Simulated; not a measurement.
## Molecular dynamics of TaHClOF3 (part 1 of 4)

The run: molecular dynamics of TaHClOF3. Method and program: RKS B3LYP-D4/def2-SVP.

It belongs to a series of runs on one base structure; here: dynamics from the start. Figures and captions count atoms from 1; the log counts them from 0 in places.

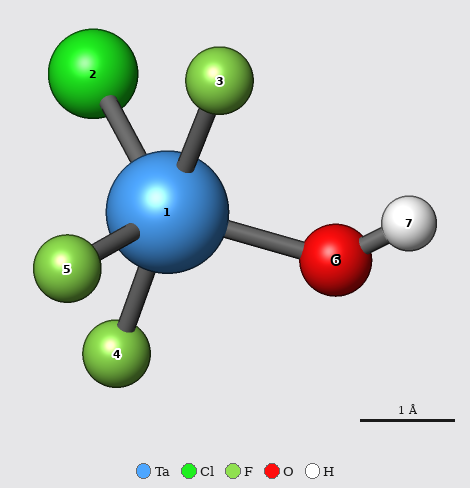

Fig. 1: The structure as given in the input (ball-and-stick view, seen at a tilt; atoms are numbered from 1 in the order of the input). Sticks mark near contacts.

Input file
```yaml
crystal:
  periodic: [false, false, false]
  atoms:
    - { symbol: Ta, position_ang: [-0.016888, 0.042554, -0.013393] }
    - { symbol: Cl, position_ang: [2.278161, -0.193165, 0.047533] }
    - { symbol: F, position_ang: [-0.136085, 0.116386, 1.883323] }
    - { symbol: F, position_ang: [-0.074706, 0.049707, -1.901799] }
    - { symbol: F, position_ang: [-0.835403, 1.729711, -0.036362] }
    - { symbol: O, position_ang: [-1.004637, -1.561216, 0.016067] }
    - { symbol: H, position_ang: [-1.371741, -2.027376, 0.780631] }
basis:
  gaussian: { orbitals: def2-SVP }
hamiltonian:
  xc: b3lyp
  dispersion: d4
md:
  timestep: 0.5
  n_steps: 250
  ensemble: nve
  temperature: 2000.0
  initial_velocities: maxwell_boltzmann
  seed: 977224
  masses: [{ species: H, mass: 2.014 }]
```

Run on 4 threads of Arm Neoverse V1, 24 GiB of memory available, shared host.

Launched with:
```bash
dft run input.yaml --threads 4 --pin off --max-ram 5120MiB --backend cpu --events-out ev --progress --plain --runs-dir out
```

Output
```
Engine: dft, aarch64-unknown-linux-gnu
Functional definition: B3LYP
  parameter a0 = 0.2
  parameter ax = 0.72
  parameter ac = 0.81
  exchange = (1 - a0 - ax)*slater_x + ax*b88_x + a0*exact_x
  correlation = (1 - ac)*vwn_rpa_c + ac*lyp_c
1129 factors; integrals over basis functions are off by at most 2.8e-4 eV
mean field evaluation 1: about -24274.4855 eV, gradient 8.1e1 eV
mean field evaluation 2: about -24175.9502 eV, gradient 2.5e2 eV
mean field evaluation 4: about -24285.5057 eV, gradient 1.7e1 eV
mean field evaluation 8: about -24286.0401 eV, gradient 4.0e-1 eV
mean field evaluation 16: about -24286.0404 eV, gradient 7.8e-5 eV
mean field -24286.04044660 eV, -892.4955247430 hartree, gradient 7.8e-5 eV, S^2 0.000000; 0 other end points of the search recorded, 0 dependent functions left out
the calculation of the forces begins
reference -24286.04074791 eV, -892.4955358159 hartree; 33, 33 occupied and 78, 78 virtual orbitals, 1129 factors
md step     0: t =     0.00 fs  T =  2000.0 K  F+E_penalty+E_count = -24286.27411773 eV  E_kin = 1.292600 eV  conserved = -24284.98151774 eV  (29 SCF iters)
these checks for a lower state are left out or cut short: starts, cluster_reference, orbital_swaps, neighbouring_geometries, increment
1129 factors; integrals over basis functions are off by at most 2.8e-4 eV
mean field -24286.03139457 eV, -892.4951920873 hartree, gradient 1.4e-5 eV, S^2 0.000000; 0 other end points of the search recorded, 0 dependent functions left out
the calculation of the forces begins
reference -24286.03169603 eV, -892.4952031656 hartree; 33, 33 occupied and 78, 78 virtual orbitals, 1129 factors
md step     1: t =     0.50 fs  T =  1986.2 K  F+E_penalty+E_count = -24286.26515974 eV  E_kin = 1.283662 eV  conserved = -24284.98149748 eV  (34 SCF iters, 3 dispersion substeps)
[... from here on the SCF iterations and repeated set-up lines of each step are left out, up to the last step ...]
md step     2: t =     1.00 fs  T =  1947.3 K  F+E_penalty+E_count = -24286.23974539 eV  E_kin = 1.258543 eV  conserved = -24284.98120233 eV  (34 SCF iters, 3 dispersion substeps)
md step     3: t =     1.50 fs  T =  1891.1 K  F+E_penalty+E_count = -24286.20289345 eV  E_kin = 1.222213 eV  conserved = -24284.98068061 eV  (34 SCF iters, 3 dispersion substeps)
md step     4: t =     2.00 fs  T =  1830.2 K  F+E_penalty+E_count = -24286.16295192 eV  E_kin = 1.182837 eV  conserved = -24284.98011463 eV  (34 SCF iters, 3 dispersion substeps)
md step     5: t =     2.50 fs  T =  1777.8 K  F+E_penalty+E_count = -24286.12875464 eV  E_kin = 1.148998 eV  conserved = -24284.97975695 eV  (34 SCF iters, 3 dispersion substeps)
md step     6: t =     3.00 fs  T =  1742.3 K  F+E_penalty+E_count = -24286.10583037 eV  E_kin = 1.126048 eV  conserved = -24284.97978209 eV  (34 SCF iters, 3 dispersion substeps)
md step     7: t =     3.50 fs  T =  1723.1 K  F+E_penalty+E_count = -24286.09382568 eV  E_kin = 1.113661 eV  conserved = -24284.98016496 eV  (34 SCF iters, 3 dispersion substeps)
md step     8: t =     4.00 fs  T =  1711.5 K  F+E_penalty+E_count = -24286.08687321 eV  E_kin = 1.106174 eV  conserved = -24284.98069927 eV  (34 SCF iters, 3 dispersion substeps)
md step     9: t =     4.50 fs  T =  1695.0 K  F+E_penalty+E_count = -24286.07664689 eV  E_kin = 1.095509 eV  conserved = -24284.98113756 eV  (34 SCF iters, 3 dispersion substeps)
md step    10: t =     5.00 fs  T =  1663.0 K  F+E_penalty+E_count = -24286.05609963 eV  E_kin = 1.074773 eV  conserved = -24284.98132675 eV  (34 SCF iters, 3 dispersion substeps)
md step    11: t =     5.50 fs  T =  1610.1 K  F+E_penalty+E_count = -24286.02188621 eV  E_kin = 1.040638 eV  conserved = -24284.98124810 eV  (33 SCF iters, 3 dispersion substeps)
md step    12: t =     6.00 fs  T =  1537.7 K  F+E_penalty+E_count = -24285.97479870 eV  E_kin = 0.993824 eV  conserved = -24284.98097463 eV  (34 SCF iters, 3 dispersion substeps)
md step    13: t =     6.50 fs  T =  1451.6 K  F+E_penalty+E_count = -24285.91876016 eV  E_kin = 0.938151 eV  conserved = -24284.98060873 eV  (34 SCF iters, 3 dispersion substeps)
md step    14: t =     7.00 fs  T =  1360.1 K  F+E_penalty+E_count = -24285.85929149 eV  E_kin = 0.879053 eV  conserved = -24284.98023880 eV  (34 SCF iters, 3 dispersion substeps)
md step    15: t =     7.50 fs  T =  1272.2 K  F+E_penalty+E_count = -24285.80211790 eV  E_kin = 0.822193 eV  conserved = -24284.97992482 eV  (34 SCF iters, 3 dispersion substeps)
md step    16: t =     8.00 fs  T =  1195.2 K  F+E_penalty+E_count = -24285.75217886 eV  E_kin = 0.772478 eV  conserved = -24284.97970057 eV  (34 SCF iters, 3 dispersion substeps)
md step    17: t =     8.50 fs  T =  1134.9 K  F+E_penalty+E_count = -24285.71303882 eV  E_kin = 0.733457 eV  conserved = -24284.97958214 eV  (31 SCF iters, 3 dispersion substeps)
md step    18: t =     9.00 fs  T =  1093.9 K  F+E_penalty+E_count = -24285.68659122 eV  E_kin = 0.707016 eV  conserved = -24284.97957482 eV  (34 SCF iters, 3 dispersion substeps)
md step    19: t =     9.50 fs  T =  1072.7 K  F+E_penalty+E_count = -24285.67295244 eV  E_kin = 0.693275 eV  conserved = -24284.97967703 eV  (34 SCF iters, 3 dispersion substeps)
md step    20: t =    10.00 fs  T =  1068.6 K  F+E_penalty+E_count = -24285.67048997 eV  E_kin = 0.690610 eV  conserved = -24284.97987965 eV  (34 SCF iters, 3 dispersion substeps)
md step    21: t =    10.50 fs  T =  1076.6 K  F+E_penalty+E_count = -24285.67599271 eV  E_kin = 0.695831 eV  conserved = -24284.98016147 eV  (34 SCF iters, 3 dispersion substeps)
md step    22: t =    11.00 fs  T =  1090.2 K  F+E_penalty+E_count = -24285.68504959 eV  E_kin = 0.704567 eV  conserved = -24284.98048268 eV  (34 SCF iters, 3 dispersion substeps)
md step    23: t =    11.50 fs  T =  1101.6 K  F+E_penalty+E_count = -24285.69273125 eV  E_kin = 0.711954 eV  conserved = -24284.98077704 eV  (34 SCF iters, 3 dispersion substeps)
md step    24: t =    12.00 fs  T =  1104.3 K  F+E_penalty+E_count = -24285.69465170 eV  E_kin = 0.713695 eV  conserved = -24284.98095709 eV  (33 SCF iters, 3 dispersion substeps)
md step    25: t =    12.50 fs  T =  1094.5 K  F+E_penalty+E_count = -24285.68832919 eV  E_kin = 0.707395 eV  conserved = -24284.98093446 eV  (34 SCF iters, 3 dispersion substeps)
md step    26: t =    13.00 fs  T =  1073.5 K  F+E_penalty+E_count = -24285.67449132 eV  E_kin = 0.693827 eV  conserved = -24284.98066482 eV  (34 SCF iters, 3 dispersion substeps)
md step    27: t =    13.50 fs  T =  1048.2 K  F+E_penalty+E_count = -24285.65763363 eV  E_kin = 0.677430 eV  conserved = -24284.98020359 eV  (34 SCF iters, 3 dispersion substeps)
md step    28: t =    14.00 fs  T =  1029.5 K  F+E_penalty+E_count = -24285.64505975 eV  E_kin = 0.665337 eV  conserved = -24284.97972235 eV  (34 SCF iters, 3 dispersion substeps)
md step    29: t =    14.50 fs  T =  1028.6 K  F+E_penalty+E_count = -24285.64422082 eV  E_kin = 0.664775 eV  conserved = -24284.97944564 eV  (34 SCF iters, 3 dispersion substeps)
md step    30: t =    15.00 fs  T =  1051.9 K  F+E_penalty+E_count = -24285.65934597 eV  E_kin = 0.679825 eV  conserved = -24284.97952076 eV  (34 SCF iters, 3 dispersion substeps)
md step    31: t =    15.50 fs  T =  1097.5 K  F+E_penalty+E_count = -24285.68926025 eV  E_kin = 0.709342 eV  conserved = -24284.97991838 eV  (34 SCF iters, 3 dispersion substeps)
md step    32: t =    16.00 fs  T =  1156.4 K  F+E_penalty+E_count = -24285.72780920 eV  E_kin = 0.747355 eV  conserved = -24284.98045398 eV  (34 SCF iters, 3 dispersion substeps)
md step    33: t =    16.50 fs  T =  1215.7 K  F+E_penalty+E_count = -24285.76658785 eV  E_kin = 0.785678 eV  conserved = -24284.98090956 eV  (34 SCF iters, 3 dispersion substeps)
md step    34: t =    17.00 fs  T =  1264.3 K  F+E_penalty+E_count = -24285.79823598 eV  E_kin = 0.817088 eV  conserved = -24284.98114846 eV  (34 SCF iters, 3 dispersion substeps)
md step    35: t =    17.50 fs  T =  1295.8 K  F+E_penalty+E_count = -24285.81860243 eV  E_kin = 0.837453 eV  conserved = -24284.98114958 eV  (34 SCF iters, 3 dispersion substeps)
md step    36: t =    18.00 fs  T =  1309.3 K  F+E_penalty+E_count = -24285.82720012 eV  E_kin = 0.846228 eV  conserved = -24284.98097249 eV  (30 SCF iters, 3 dispersion substeps)
md step    37: t =    18.50 fs  T =  1308.5 K  F+E_penalty+E_count = -24285.82639991 eV  E_kin = 0.845696 eV  conserved = -24284.98070355 eV  (34 SCF iters, 3 dispersion substeps)
md step    38: t =    19.00 fs  T =  1299.3 K  F+E_penalty+E_count = -24285.82014157 eV  E_kin = 0.839722 eV  conserved = -24284.98041942 eV  (34 SCF iters, 3 dispersion substeps)
md step    39: t =    19.50 fs  T =  1288.2 K  F+E_penalty+E_count = -24285.81273666 eV  E_kin = 0.832564 eV  conserved = -24284.98017236 eV  (34 SCF iters, 3 dispersion substeps)
md step    40: t =    20.00 fs  T =  1281.2 K  F+E_penalty+E_count = -24285.80800818 eV  E_kin = 0.828016 eV  conserved = -24284.97999256 eV  (34 SCF iters, 3 dispersion substeps)
md step    41: t =    20.50 fs  T =  1282.5 K  F+E_penalty+E_count = -24285.80876969 eV  E_kin = 0.828875 eV  conserved = -24284.97989431 eV  (33 SCF iters, 3 dispersion substeps)
md step    42: t =    21.00 fs  T =  1294.6 K  F+E_penalty+E_count = -24285.81655679 eV  E_kin = 0.836673 eV  conserved = -24284.97988357 eV  (34 SCF iters, 3 dispersion substeps)
md step    43: t =    21.50 fs  T =  1317.6 K  F+E_penalty+E_count = -24285.83151090 eV  E_kin = 0.851549 eV  conserved = -24284.97996150 eV  (34 SCF iters, 3 dispersion substeps)
md step    44: t =    22.00 fs  T =  1349.6 K  F+E_penalty+E_count = -24285.85235890 eV  E_kin = 0.872234 eV  conserved = -24284.98012540 eV  (34 SCF iters, 3 dispersion substeps)
md step    45: t =    22.50 fs  T =  1386.5 K  F+E_penalty+E_count = -24285.87647935 eV  E_kin = 0.896115 eV  conserved = -24284.98036449 eV  (34 SCF iters, 3 dispersion substeps)
md step    46: t =    23.00 fs  T =  1422.6 K  F+E_penalty+E_count = -24285.90010708 eV  E_kin = 0.919452 eV  conserved = -24284.98065521 eV  (34 SCF iters, 3 dispersion substeps)
md step    47: t =    23.50 fs  T =  1451.0 K  F+E_penalty+E_count = -24285.91876240 eV  E_kin = 0.937811 eV  conserved = -24284.98095176 eV  (34 SCF iters, 3 dispersion substeps)
md step    48: t =    24.00 fs  T =  1465.0 K  F+E_penalty+E_count = -24285.92801507 eV  E_kin = 0.946832 eV  conserved = -24284.98118293 eV  (34 SCF iters, 3 dispersion substeps)
md step    49: t =    24.50 fs  T =  1459.6 K  F+E_penalty+E_count = -24285.92461803 eV  E_kin = 0.943358 eV  conserved = -24284.98126000 eV  (34 SCF iters, 3 dispersion substeps)
md step    50: t =    25.00 fs  T =  1433.9 K  F+E_penalty+E_count = -24285.90785350 eV  E_kin = 0.926746 eV  conserved = -24284.98110741 eV  (34 SCF iters, 3 dispersion substeps)
md step    51: t =    25.50 fs  T =  1392.4 K  F+E_penalty+E_count = -24285.88060064 eV  E_kin = 0.899886 eV  conserved = -24284.98071506 eV  (34 SCF iters, 3 dispersion substeps)
md step    52: t =    26.00 fs  T =  1344.8 K  F+E_penalty+E_count = -24285.84934440 eV  E_kin = 0.869157 eV  conserved = -24284.98018692 eV  (34 SCF iters, 3 dispersion substeps)
md step    53: t =    26.50 fs  T =  1303.9 K  F+E_penalty+E_count = -24285.82247167 eV  E_kin = 0.842740 eV  conserved = -24284.97973155 eV  (34 SCF iters, 3 dispersion substeps)
md step    54: t =    27.00 fs  T =  1280.4 K  F+E_penalty+E_count = -24285.80707397 eV  E_kin = 0.827510 eV  conserved = -24284.97956446 eV  (31 SCF iters, 3 dispersion substeps)
md step    55: t =    27.50 fs  T =  1278.0 K  F+E_penalty+E_count = -24285.80572983 eV  E_kin = 0.825958 eV  conserved = -24284.97977210 eV  (34 SCF iters, 3 dispersion substeps)
md step    56: t =    28.00 fs  T =  1291.9 K  F+E_penalty+E_count = -24285.81523151 eV  E_kin = 0.834981 eV  conserved = -24284.98025055 eV  (34 SCF iters, 3 dispersion substeps)
md step    57: t =    28.50 fs  T =  1311.1 K  F+E_penalty+E_count = -24285.82812600 eV  E_kin = 0.847349 eV  conserved = -24284.98077698 eV  (34 SCF iters, 3 dispersion substeps)
md step    58: t =    29.00 fs  T =  1322.8 K  F+E_penalty+E_count = -24285.83604869 eV  E_kin = 0.854901 eV  conserved = -24284.98114756 eV  (34 SCF iters, 3 dispersion substeps)
md step    59: t =    29.50 fs  T =  1317.6 K  F+E_penalty+E_count = -24285.83285853 eV  E_kin = 0.851590 eV  conserved = -24284.98126866 eV  (34 SCF iters, 3 dispersion substeps)
md step    60: t =    30.00 fs  T =  1292.0 K  F+E_penalty+E_count = -24285.81619034 eV  E_kin = 0.835032 eV  conserved = -24284.98115881 eV  (34 SCF iters, 3 dispersion substeps)
md step    61: t =    30.50 fs  T =  1247.7 K  F+E_penalty+E_count = -24285.78730825 eV  E_kin = 0.806410 eV  conserved = -24284.98089833 eV  (34 SCF iters, 3 dispersion substeps)
md step    62: t =    31.00 fs  T =  1190.4 K  F+E_penalty+E_count = -24285.74995561 eV  E_kin = 0.769378 eV  conserved = -24284.98057742 eV  (34 SCF iters, 3 dispersion substeps)
md step    63: t =    31.50 fs  T =  1127.5 K  F+E_penalty+E_count = -24285.70897766 eV  E_kin = 0.728710 eV  conserved = -24284.98026737 eV  (34 SCF iters, 3 dispersion substeps)
md step    64: t =    32.00 fs  T =  1066.3 K  F+E_penalty+E_count = -24285.66918141 eV  E_kin = 0.689168 eV  conserved = -24284.98001320 eV  (34 SCF iters, 3 dispersion substeps)
md step    65: t =    32.50 fs  T =  1013.1 K  F+E_penalty+E_count = -24285.63457432 eV  E_kin = 0.654735 eV  conserved = -24284.97983951 eV  (34 SCF iters, 3 dispersion substeps)
md step    66: t =    33.00 fs  T =   972.0 K  F+E_penalty+E_count = -24285.60792904 eV  E_kin = 0.628172 eV  conserved = -24284.97975682 eV  (34 SCF iters, 3 dispersion substeps)
md step    67: t =    33.50 fs  T =   945.1 K  F+E_penalty+E_count = -24285.59057400 eV  E_kin = 0.610805 eV  conserved = -24284.97976914 eV  (34 SCF iters, 3 dispersion substeps)
md step    68: t =    34.00 fs  T =   932.1 K  F+E_penalty+E_count = -24285.58232672 eV  E_kin = 0.602441 eV  conserved = -24284.97988567 eV  (34 SCF iters, 3 dispersion substeps)
md step    69: t =    34.50 fs  T =   930.5 K  F+E_penalty+E_count = -24285.58147346 eV  E_kin = 0.601394 eV  conserved = -24284.98007928 eV  (34 SCF iters, 3 dispersion substeps)
md step    70: t =    35.00 fs  T =   935.5 K  F+E_penalty+E_count = -24285.58496572 eV  E_kin = 0.604623 eV  conserved = -24284.98034249 eV  (34 SCF iters, 3 dispersion substeps)
md step    71: t =    35.50 fs  T =   940.8 K  F+E_penalty+E_count = -24285.58870524 eV  E_kin = 0.608067 eV  conserved = -24284.98063871 eV  (34 SCF iters, 3 dispersion substeps)
md step    72: t =    36.00 fs  T =   939.6 K  F+E_penalty+E_count = -24285.58817889 eV  E_kin = 0.607273 eV  conserved = -24284.98090592 eV  (34 SCF iters, 3 dispersion substeps)
md step    73: t =    36.50 fs  T =   925.9 K  F+E_penalty+E_count = -24285.57946593 eV  E_kin = 0.598408 eV  conserved = -24284.98105769 eV  (31 SCF iters, 3 dispersion substeps)
md step    74: t =    37.00 fs  T =   896.8 K  F+E_penalty+E_count = -24285.56057466 eV  E_kin = 0.579570 eV  conserved = -24284.98100434 eV  (34 SCF iters, 3 dispersion substeps)
md step    75: t =    37.50 fs  T =   854.2 K  F+E_penalty+E_count = -24285.53275941 eV  E_kin = 0.552060 eV  conserved = -24284.98069958 eV  (34 SCF iters, 3 dispersion substeps)
md step    76: t =    38.00 fs  T =   806.0 K  F+E_penalty+E_count = -24285.50110886 eV  E_kin = 0.520912 eV  conserved = -24284.98019688 eV  (34 SCF iters, 3 dispersion substeps)
md step    77: t =    38.50 fs  T =   764.2 K  F+E_penalty+E_count = -24285.47359571 eV  E_kin = 0.493922 eV  conserved = -24284.97967351 eV  (34 SCF iters, 3 dispersion substeps)
md step    78: t =    39.00 fs  T =   741.1 K  F+E_penalty+E_count = -24285.45833812 eV  E_kin = 0.478974 eV  conserved = -24284.97936373 eV  (34 SCF iters, 3 dispersion substeps)
md step    79: t =    39.50 fs  T =   743.7 K  F+E_penalty+E_count = -24285.46008589 eV  E_kin = 0.480662 eV  conserved = -24284.97942375 eV  (34 SCF iters, 3 dispersion substeps)
md step    80: t =    40.00 fs  T =   770.7 K  F+E_penalty+E_count = -24285.47791940 eV  E_kin = 0.498096 eV  conserved = -24284.97982345 eV  (34 SCF iters, 3 dispersion substeps)
md step    81: t =    40.50 fs  T =   812.8 K  F+E_penalty+E_count = -24285.50569522 eV  E_kin = 0.525328 eV  conserved = -24284.98036750 eV  (34 SCF iters, 3 dispersion substeps)
md step    82: t =    41.00 fs  T =   857.4 K  F+E_penalty+E_count = -24285.53493665 eV  E_kin = 0.554111 eV  conserved = -24284.98082530 eV  (34 SCF iters, 3 dispersion substeps)
```

The B3LYP-D4/def2-SVP dynamics run behind this (7 atoms in its input) took 8.5 min of wall time on 4 threads of Arm Neoverse V1. The machine was shared, so the time is rough. The program was a development build.
